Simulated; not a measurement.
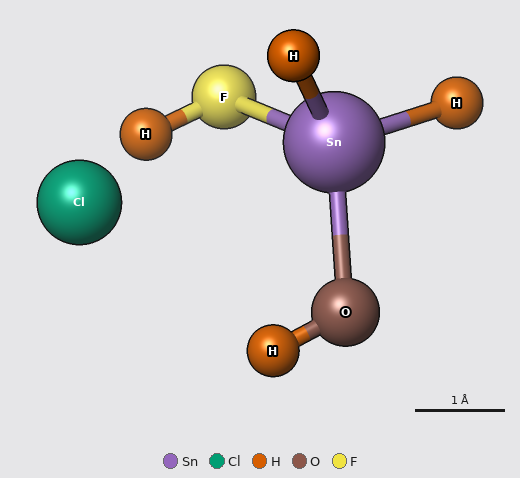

Fig. 1: The input geometry (ball-and-stick view, seen at a tilt). Sticks mark near contacts.

# SnH₄ClOF: molecular dynamics (part 1 of 3)

System: SnH₄ClOF.
Method: RHF/def2-SVP.

It belongs to a series of runs on one base structure; here: dynamics from the highest image of the converged band.

### The input
```yaml
crystal:
  periodic: [false, false, false]
  atoms:
    - { symbol: Sn, position_ang: [0.242666, 0.116137, -0.299605] }
    - { symbol: Cl, position_ang: [-1.044671, 0.844051, 2.261443] }
    - { symbol: H, position_ang: [1.505611, 0.344065, -1.402756] }
    - { symbol: O, position_ang: [-1.203362, 1.2084, -0.972406] }
    - { symbol: H, position_ang: [-1.875919, 1.414165, -0.336286] }
    - { symbol: H, position_ang: [-0.026069, -1.447572, 0.259183] }
    - { symbol: F, position_ang: [1.325706, 1.156689, 1.220726] }
    - { symbol: H, position_ang: [0.505339, 1.196365, 1.894901] }
basis:
  gaussian: { orbitals: def2-SVP }
hamiltonian:
  xc: hf
md:
  timestep: 0.5
  n_steps: 200
  ensemble: nve
  temperature: 100.0
  initial_velocities: maxwell_boltzmann
  seed: 8452
```

Launch command:
```bash
dft run input.yaml --threads 1 --pin off --max-ram 2048MiB --backend cpu --events-out ev --progress --plain --runs-dir out
```

### What the program printed
```
Engine: dft, x86_64-unknown-linux-gnu
Functional definition: HF
  exchange = exact_x
  correlation = 0
1039 factors; integrals over basis functions are off by at most 3.9e-4 eV
mean field evaluation 1: about -23104.0696 eV, gradient 4.1e1 eV
mean field evaluation 2: about -23104.1745 eV, gradient 4.1e1 eV
mean field evaluation 4: about -23107.5608 eV, gradient 2.7e0 eV
mean field evaluation 8: about -23107.5973 eV, gradient 9.7e-2 eV
mean field -23107.59734092 eV, -849.1885393870 hartree, gradient 3.9e-5 eV, S^2 0.000000; 0 other end points of the search recorded, 0 dependent functions left out
the calculation of the forces begins
reference -23107.59734092 eV, -849.1885393870 hartree; 30, 30 occupied and 62, 62 virtual orbitals, 1039 factors
md step     0: t =     0.00 fs  T =   100.0 K  F+E_penalty+E_count = -23107.59734092 eV  E_kin = 0.077556 eV  conserved = -23107.51978493 eV  (36 SCF iters)
these checks for a lower state are left out or cut short: starts, cluster_reference, orbital_swaps, neighbouring_geometries, increment
1039 factors; integrals over basis functions are off by at most 3.9e-4 eV
mean field evaluation 16: about -23107.5966 eV, gradient 9.8e-4 eV
mean field -23107.59665769 eV, -849.1885142786 hartree, gradient 8.5e-6 eV, S^2 0.000000; 0 other end points of the search recorded, 0 dependent functions left out
the calculation of the forces begins
reference -23107.59665769 eV, -849.1885142786 hartree; 30, 30 occupied and 62, 62 virtual orbitals, 1039 factors
md step     1: t =     0.50 fs  T =    99.1 K  F+E_penalty+E_count = -23107.59665769 eV  E_kin = 0.076881 eV  conserved = -23107.51977651 eV  (41 SCF iters)
[... from here on the SCF iterations and repeated set-up lines of each step are left out, up to the last step ...]
md step     2: t =     1.00 fs  T =    96.7 K  F+E_penalty+E_count = -23107.59472339 eV  E_kin = 0.074968 eV  conserved = -23107.51975589 eV  (41 SCF iters)
md step     3: t =     1.50 fs  T =    93.0 K  F+E_penalty+E_count = -23107.59185719 eV  E_kin = 0.072129 eV  conserved = -23107.51972864 eV  (41 SCF iters)
md step     4: t =     2.00 fs  T =    88.7 K  F+E_penalty+E_count = -23107.58848450 eV  E_kin = 0.068783 eV  conserved = -23107.51970115 eV  (41 SCF iters)
md step     5: t =     2.50 fs  T =    84.3 K  F+E_penalty+E_count = -23107.58503526 eV  E_kin = 0.065357 eV  conserved = -23107.51967874 eV  (41 SCF iters)
md step     6: t =     3.00 fs  T =    80.2 K  F+E_penalty+E_count = -23107.58186217 eV  E_kin = 0.062198 eV  conserved = -23107.51966407 eV  (41 SCF iters)
md step     7: t =     3.50 fs  T =    76.8 K  F+E_penalty+E_count = -23107.57919986 eV  E_kin = 0.059543 eV  conserved = -23107.51965703 eV  (41 SCF iters)
md step     8: t =     4.00 fs  T =    74.1 K  F+E_penalty+E_count = -23107.57716171 eV  E_kin = 0.057505 eV  conserved = -23107.51965699 eV  (41 SCF iters)
md step     9: t =     4.50 fs  T =    72.3 K  F+E_penalty+E_count = -23107.57575091 eV  E_kin = 0.056088 eV  conserved = -23107.51966324 eV  (41 SCF iters)
md step    10: t =     5.00 fs  T =    71.2 K  F+E_penalty+E_count = -23107.57487062 eV  E_kin = 0.055195 eV  conserved = -23107.51967551 eV  (41 SCF iters)
md step    11: t =     5.50 fs  T =    70.4 K  F+E_penalty+E_count = -23107.57432837 eV  E_kin = 0.054635 eV  conserved = -23107.51969330 eV  (41 SCF iters)
md step    12: t =     6.00 fs  T =    69.8 K  F+E_penalty+E_count = -23107.57384546 eV  E_kin = 0.054131 eV  conserved = -23107.51971452 eV  (41 SCF iters)
md step    13: t =     6.50 fs  T =    68.8 K  F+E_penalty+E_count = -23107.57308762 eV  E_kin = 0.053352 eV  conserved = -23107.51973575 eV  (41 SCF iters)
md step    14: t =     7.00 fs  T =    67.0 K  F+E_penalty+E_count = -23107.57172153 eV  E_kin = 0.051970 eV  conserved = -23107.51975198 eV  (41 SCF iters)
md step    15: t =     7.50 fs  T =    64.1 K  F+E_penalty+E_count = -23107.56949219 eV  E_kin = 0.049734 eV  conserved = -23107.51975826 eV  (40 SCF iters)
md step    16: t =     8.00 fs  T =    60.0 K  F+E_penalty+E_count = -23107.56629856 eV  E_kin = 0.046546 eV  conserved = -23107.51975208 eV  (40 SCF iters)
md step    17: t =     8.50 fs  T =    54.8 K  F+E_penalty+E_count = -23107.56223715 eV  E_kin = 0.042503 eV  conserved = -23107.51973377 eV  (61 SCF iters)
md step    18: t =     9.00 fs  T =    48.9 K  F+E_penalty+E_count = -23107.55759453 eV  E_kin = 0.037887 eV  conserved = -23107.51970758 eV  (40 SCF iters)
md step    19: t =     9.50 fs  T =    42.7 K  F+E_penalty+E_count = -23107.55278220 eV  E_kin = 0.033102 eV  conserved = -23107.51967984 eV  (40 SCF iters)
md step    20: t =    10.00 fs  T =    36.9 K  F+E_penalty+E_count = -23107.54823736 eV  E_kin = 0.028581 eV  conserved = -23107.51965671 eV  (40 SCF iters)
md step    21: t =    10.50 fs  T =    31.8 K  F+E_penalty+E_count = -23107.54432673 eV  E_kin = 0.024685 eV  conserved = -23107.51964178 eV  (40 SCF iters)
md step    22: t =    11.00 fs  T =    27.9 K  F+E_penalty+E_count = -23107.54128889 eV  E_kin = 0.021653 eV  conserved = -23107.51963548 eV  (40 SCF iters)
md step    23: t =    11.50 fs  T =    25.3 K  F+E_penalty+E_count = -23107.53922736 eV  E_kin = 0.019592 eV  conserved = -23107.51963578 eV  (40 SCF iters)
md step    24: t =    12.00 fs  T =    23.9 K  F+E_penalty+E_count = -23107.53813990 eV  E_kin = 0.018499 eV  conserved = -23107.51964055 eV  (40 SCF iters)
md step    25: t =    12.50 fs  T =    23.6 K  F+E_penalty+E_count = -23107.53795287 eV  E_kin = 0.018304 eV  conserved = -23107.51964849 eV  (41 SCF iters)
md step    26: t =    13.00 fs  T =    24.3 K  F+E_penalty+E_count = -23107.53853860 eV  E_kin = 0.018878 eV  conserved = -23107.51966019 eV  (41 SCF iters)
md step    27: t =    13.50 fs  T =    25.8 K  F+E_penalty+E_count = -23107.53970909 eV  E_kin = 0.020032 eV  conserved = -23107.51967662 eV  (40 SCF iters)
md step    28: t =    14.00 fs  T =    27.7 K  F+E_penalty+E_count = -23107.54120359 eV  E_kin = 0.021506 eV  conserved = -23107.51969743 eV  (41 SCF iters)
md step    29: t =    14.50 fs  T =    29.6 K  F+E_penalty+E_count = -23107.54269406 eV  E_kin = 0.022974 eV  conserved = -23107.51972020 eV  (40 SCF iters)
md step    30: t =    15.00 fs  T =    31.1 K  F+E_penalty+E_count = -23107.54382454 eV  E_kin = 0.024084 eV  conserved = -23107.51974025 eV  (40 SCF iters)
md step    31: t =    15.50 fs  T =    31.6 K  F+E_penalty+E_count = -23107.54428488 eV  E_kin = 0.024533 eV  conserved = -23107.51975200 eV  (39 SCF iters)
md step    32: t =    16.00 fs  T =    31.1 K  F+E_penalty+E_count = -23107.54389757 eV  E_kin = 0.024147 eV  conserved = -23107.51975104 eV  (39 SCF iters)
md step    33: t =    16.50 fs  T =    29.6 K  F+E_penalty+E_count = -23107.54268500 eV  E_kin = 0.022949 eV  conserved = -23107.51973633 eV  (40 SCF iters)
md step    34: t =    17.00 fs  T =    27.3 K  F+E_penalty+E_count = -23107.54088437 eV  E_kin = 0.021173 eV  conserved = -23107.51971104 eV  (40 SCF iters)
md step    35: t =    17.50 fs  T =    24.8 K  F+E_penalty+E_count = -23107.53889758 eV  E_kin = 0.019216 eV  conserved = -23107.51968175 eV  (40 SCF iters)
md step    36: t =    18.00 fs  T =    22.6 K  F+E_penalty+E_count = -23107.53718979 eV  E_kin = 0.017534 eV  conserved = -23107.51965563 eV  (40 SCF iters)
md step    37: t =    18.50 fs  T =    21.3 K  F+E_penalty+E_count = -23107.53617578 eV  E_kin = 0.016538 eV  conserved = -23107.51963810 eV  (40 SCF iters)
md step    38: t =    19.00 fs  T =    21.3 K  F+E_penalty+E_count = -23107.53613450 eV  E_kin = 0.016503 eV  conserved = -23107.51963140 eV  (40 SCF iters)
md step    39: t =    19.50 fs  T =    22.6 K  F+E_penalty+E_count = -23107.53717485 eV  E_kin = 0.017540 eV  conserved = -23107.51963460 eV  (40 SCF iters)
md step    40: t =    20.00 fs  T =    25.3 K  F+E_penalty+E_count = -23107.53924886 eV  E_kin = 0.019604 eV  conserved = -23107.51964535 eV  (40 SCF iters)
md step    41: t =    20.50 fs  T =    29.0 K  F+E_penalty+E_count = -23107.54218817 eV  E_kin = 0.022527 eV  conserved = -23107.51966133 eV  (39 SCF iters)
md step    42: t =    21.00 fs  T =    33.6 K  F+E_penalty+E_count = -23107.54573987 eV  E_kin = 0.026059 eV  conserved = -23107.51968096 eV  (41 SCF iters)
md step    43: t =    21.50 fs  T =    38.5 K  F+E_penalty+E_count = -23107.54959182 eV  E_kin = 0.029889 eV  conserved = -23107.51970273 eV  (41 SCF iters)
md step    44: t =    22.00 fs  T =    43.4 K  F+E_penalty+E_count = -23107.55339465 eV  E_kin = 0.033670 eV  conserved = -23107.51972514 eV  (41 SCF iters)
md step    45: t =    22.50 fs  T =    47.8 K  F+E_penalty+E_count = -23107.55679106 eV  E_kin = 0.037046 eV  conserved = -23107.51974495 eV  (41 SCF iters)
md step    46: t =    23.00 fs  T =    51.2 K  F+E_penalty+E_count = -23107.55946534 eV  E_kin = 0.039707 eV  conserved = -23107.51975818 eV  (41 SCF iters)
md step    47: t =    23.50 fs  T =    53.4 K  F+E_penalty+E_count = -23107.56120635 eV  E_kin = 0.041445 eV  conserved = -23107.51976104 eV  (41 SCF iters)
md step    48: t =    24.00 fs  T =    54.4 K  F+E_penalty+E_count = -23107.56196719 eV  E_kin = 0.042216 eV  conserved = -23107.51975159 eV  (64 SCF iters)
md step    49: t =    24.50 fs  T =    54.4 K  F+E_penalty+E_count = -23107.56189564 eV  E_kin = 0.042165 eV  conserved = -23107.51973108 eV  (41 SCF iters)
md step    50: t =    25.00 fs  T =    53.7 K  F+E_penalty+E_count = -23107.56131413 eV  E_kin = 0.041610 eV  conserved = -23107.51970410 eV  (41 SCF iters)
md step    51: t =    25.50 fs  T =    52.8 K  F+E_penalty+E_count = -23107.56064706 eV  E_kin = 0.040970 eV  conserved = -23107.51967743 eV  (40 SCF iters)
md step    52: t =    26.00 fs  T =    52.4 K  F+E_penalty+E_count = -23107.56031626 eV  E_kin = 0.040659 eV  conserved = -23107.51965725 eV  (40 SCF iters)
md step    53: t =    26.50 fs  T =    52.9 K  F+E_penalty+E_count = -23107.56064435 eV  E_kin = 0.040998 eV  conserved = -23107.51964677 eV  (41 SCF iters)
md step    54: t =    27.00 fs  T =    54.4 K  F+E_penalty+E_count = -23107.56180138 eV  E_kin = 0.042156 eV  conserved = -23107.51964582 eV  (40 SCF iters)
md step    55: t =    27.50 fs  T =    56.9 K  F+E_penalty+E_count = -23107.56380594 eV  E_kin = 0.044154 eV  conserved = -23107.51965189 eV  (41 SCF iters)
md step    56: t =    28.00 fs  T =    60.5 K  F+E_penalty+E_count = -23107.56656398 eV  E_kin = 0.046902 eV  conserved = -23107.51966201 eV  (41 SCF iters)
md step    57: t =    28.50 fs  T =    64.8 K  F+E_penalty+E_count = -23107.56991397 eV  E_kin = 0.050239 eV  conserved = -23107.51967461 eV  (41 SCF iters)
md step    58: t =    29.00 fs  T =    69.6 K  F+E_penalty+E_count = -23107.57365192 eV  E_kin = 0.053962 eV  conserved = -23107.51968981 eV  (40 SCF iters)
md step    59: t =    29.50 fs  T =    74.6 K  F+E_penalty+E_count = -23107.57753193 eV  E_kin = 0.057824 eV  conserved = -23107.51970807 eV  (41 SCF iters)
md step    60: t =    30.00 fs  T =    79.3 K  F+E_penalty+E_count = -23107.58125927 eV  E_kin = 0.061530 eV  conserved = -23107.51972897 eV  (40 SCF iters)
md step    61: t =    30.50 fs  T =    83.5 K  F+E_penalty+E_count = -23107.58449875 eV  E_kin = 0.064749 eV  conserved = -23107.51974996 eV  (41 SCF iters)
md step    62: t =    31.00 fs  T =    86.6 K  F+E_penalty+E_count = -23107.58691572 eV  E_kin = 0.067149 eV  conserved = -23107.51976647 eV  (41 SCF iters)
md step    63: t =    31.50 fs  T =    88.3 K  F+E_penalty+E_count = -23107.58824721 eV  E_kin = 0.068474 eV  conserved = -23107.51977349 eV  (41 SCF iters)
md step    64: t =    32.00 fs  T =    88.5 K  F+E_penalty+E_count = -23107.58838084 eV  E_kin = 0.068613 eV  conserved = -23107.51976747 eV  (41 SCF iters)
md step    65: t =    32.50 fs  T =    87.2 K  F+E_penalty+E_count = -23107.58740832 eV  E_kin = 0.067660 eV  conserved = -23107.51974855 eV  (40 SCF iters)
md step    66: t =    33.00 fs  T =    85.0 K  F+E_penalty+E_count = -23107.58562299 eV  E_kin = 0.065902 eV  conserved = -23107.51972105 eV  (41 SCF iters)
md step    67: t =    33.50 fs  T =    82.2 K  F+E_penalty+E_count = -23107.58345249 eV  E_kin = 0.063760 eV  conserved = -23107.51969207 eV  (41 SCF iters)
md step    68: t =    34.00 fs  T =    79.5 K  F+E_penalty+E_count = -23107.58134733 eV  E_kin = 0.061678 eV  conserved = -23107.51966905 eV  (41 SCF iters)
md step    69: t =    34.50 fs  T =    77.4 K  F+E_penalty+E_count = -23107.57966639 eV  E_kin = 0.060010 eV  conserved = -23107.51965671 eV  (41 SCF iters)
md step    70: t =    35.00 fs  T =    76.0 K  F+E_penalty+E_count = -23107.57860302 eV  E_kin = 0.058947 eV  conserved = -23107.51965638 eV  (41 SCF iters)
md step    71: t =    35.50 fs  T =    75.4 K  F+E_penalty+E_count = -23107.57816889 eV  E_kin = 0.058504 eV  conserved = -23107.51966512 eV  (41 SCF iters)
md step    72: t =    36.00 fs  T =    75.5 K  F+E_penalty+E_count = -23107.57823104 eV  E_kin = 0.058552 eV  conserved = -23107.51967944 eV  (41 SCF iters)
md step    73: t =    36.50 fs  T =    75.9 K  F+E_penalty+E_count = -23107.57856751 eV  E_kin = 0.058871 eV  conserved = -23107.51969633 eV  (41 SCF iters)
md step    74: t =    37.00 fs  T =    76.3 K  F+E_penalty+E_count = -23107.57891656 eV  E_kin = 0.059203 eV  conserved = -23107.51971368 eV  (41 SCF iters)
md step    75: t =    37.50 fs  T =    76.4 K  F+E_penalty+E_count = -23107.57900839 eV  E_kin = 0.059278 eV  conserved = -23107.51973020 eV  (41 SCF iters)
md step    76: t =    38.00 fs  T =    75.9 K  F+E_penalty+E_count = -23107.57858445 eV  E_kin = 0.058840 eV  conserved = -23107.51974477 eV  (41 SCF iters)
md step    77: t =    38.50 fs  T =    74.3 K  F+E_penalty+E_count = -23107.57741782 eV  E_kin = 0.057663 eV  conserved = -23107.51975518 eV  (40 SCF iters)
md step    78: t =    39.00 fs  T =    71.7 K  F+E_penalty+E_count = -23107.57534713 eV  E_kin = 0.055589 eV  conserved = -23107.51975854 eV  (41 SCF iters)
md step    79: t =    39.50 fs  T =    67.8 K  F+E_penalty+E_count = -23107.57232127 eV  E_kin = 0.052569 eV  conserved = -23107.51975241 eV  (41 SCF iters)
md step    80: t =    40.00 fs  T =    62.8 K  F+E_penalty+E_count = -23107.56843928 eV  E_kin = 0.048703 eV  conserved = -23107.51973585 eV  (64 SCF iters)
md step    81: t =    40.50 fs  T =    57.1 K  F+E_penalty+E_count = -23107.56396410 eV  E_kin = 0.044253 eV  conserved = -23107.51971086 eV  (40 SCF iters)
md step    82: t =    41.00 fs  T =    51.1 K  F+E_penalty+E_count = -23107.55929089 eV  E_kin = 0.039609 eV  conserved = -23107.51968234 eV  (41 SCF iters)
md step    83: t =    41.50 fs  T =    45.4 K  F+E_penalty+E_count = -23107.55486998 eV  E_kin = 0.035213 eV  conserved = -23107.51965670 eV  (41 SCF iters)
md step    84: t =    42.00 fs  T =    40.6 K  F+E_penalty+E_count = -23107.55110691 eV  E_kin = 0.031467 eV  conserved = -23107.51963943 eV  (41 SCF iters)
md step    85: t =    42.50 fs  T =    36.9 K  F+E_penalty+E_count = -23107.54827650 eV  E_kin = 0.028643 eV  conserved = -23107.51963305 eV  (41 SCF iters)
md step    86: t =    43.00 fs  T =    34.6 K  F+E_penalty+E_count = -23107.54648320 eV  E_kin = 0.026847 eV  conserved = -23107.51963647 eV  (41 SCF iters)
md step    87: t =    43.50 fs  T =    33.6 K  F+E_penalty+E_count = -23107.54567644 eV  E_kin = 0.026030 eV  conserved = -23107.51964637 eV  (41 SCF iters)
md step    88: t =    44.00 fs  T =    33.6 K  F+E_penalty+E_count = -23107.54570173 eV  E_kin = 0.026042 eV  conserved = -23107.51965926 eV  (41 SCF iters)
md step    89: t =    44.50 fs  T =    34.4 K  F+E_penalty+E_count = -23107.54635513 eV  E_kin = 0.026682 eV  conserved = -23107.51967311 eV  (41 SCF iters)
md step    90: t =    45.00 fs  T =    35.8 K  F+E_penalty+E_count = -23107.54741595 eV  E_kin = 0.027728 eV  conserved = -23107.51968761 eV  (41 SCF iters)
md step    91: t =    45.50 fs  T =    37.3 K  F+E_penalty+E_count = -23107.54865340 eV  E_kin = 0.028950 eV  conserved = -23107.51970311 eV  (41 SCF iters)
md step    92: t =    46.00 fs  T =    38.8 K  F+E_penalty+E_count = -23107.54982279 eV  E_kin = 0.030104 eV  conserved = -23107.51971914 eV  (41 SCF iters)
md step    93: t =    46.50 fs  T =    39.9 K  F+E_penalty+E_count = -23107.55067393 eV  E_kin = 0.030940 eV  conserved = -23107.51973347 eV  (41 SCF iters)
md step    94: t =    47.00 fs  T =    40.3 K  F+E_penalty+E_count = -23107.55098659 eV  E_kin = 0.031244 eV  conserved = -23107.51974221 eV  (41 SCF iters)
md step    95: t =    47.50 fs  T =    39.8 K  F+E_penalty+E_count = -23107.55063054 eV  E_kin = 0.030889 eV  conserved = -23107.51974129 eV  (40 SCF iters)
md step    96: t =    48.00 fs  T =    38.6 K  F+E_penalty+E_count = -23107.54962856 eV  E_kin = 0.029900 eV  conserved = -23107.51972849 eV  (41 SCF iters)
md step    97: t =    48.50 fs  T =    36.7 K  F+E_penalty+E_count = -23107.54819031 eV  E_kin = 0.028485 eV  conserved = -23107.51970487 eV  (41 SCF iters)
md step    98: t =    49.00 fs  T =    34.8 K  F+E_penalty+E_count = -23107.54669190 eV  E_kin = 0.027016 eV  conserved = -23107.51967569 eV  (41 SCF iters)
md step    99: t =    49.50 fs  T =    33.5 K  F+E_penalty+E_count = -23107.54559420 eV  E_kin = 0.025946 eV  conserved = -23107.51964855 eV  (40 SCF iters)
md step   100: t =    50.00 fs  T =    33.1 K  F+E_penalty+E_count = -23107.54532496 eV  E_kin = 0.025694 eV  conserved = -23107.51963057 eV  (41 SCF iters)
md step   101: t =    50.50 fs  T =    34.2 K  F+E_penalty+E_count = -23107.54616822 eV  E_kin = 0.026543 eV  conserved = -23107.51962571 eV  (41 SCF iters)
md step   102: t =    51.00 fs  T =    36.8 K  F+E_penalty+E_count = -23107.54820297 eV  E_kin = 0.028569 eV  conserved = -23107.51963359 eV  (41 SCF iters)
md step   103: t =    51.50 fs  T =    40.8 K  F+E_penalty+E_count = -23107.55130813 eV  E_kin = 0.031658 eV  conserved = -23107.51965051 eV  (40 SCF iters)
md step   104: t =    52.00 fs  T =    45.8 K  F+E_penalty+E_count = -23107.55521919 eV  E_kin = 0.035548 eV  conserved = -23107.51967167 eV  (41 SCF iters)
md step   105: t =    52.50 fs  T =    51.5 K  F+E_penalty+E_count = -23107.55960238 eV  E_kin = 0.039909 eV  conserved = -23107.51969321 eV  (41 SCF iters)
md step   106: t =    53.00 fs  T =    57.3 K  F+E_penalty+E_count = -23107.56411500 eV  E_kin = 0.044402 eV  conserved = -23107.51971303 eV  (40 SCF iters)
md step   107: t =    53.50 fs  T =    62.8 K  F+E_penalty+E_count = -23107.56843903 eV  E_kin = 0.048709 eV  conserved = -23107.51973023 eV  (41 SCF iters)
```

The run behind this (8 atoms in its input) needed 5.3 min of wall time on one thread of Intel Xeon 6975P-C (Granite Rapids), with a peak memory of 0.2 GiB. The host was shared, and the program was a development build.
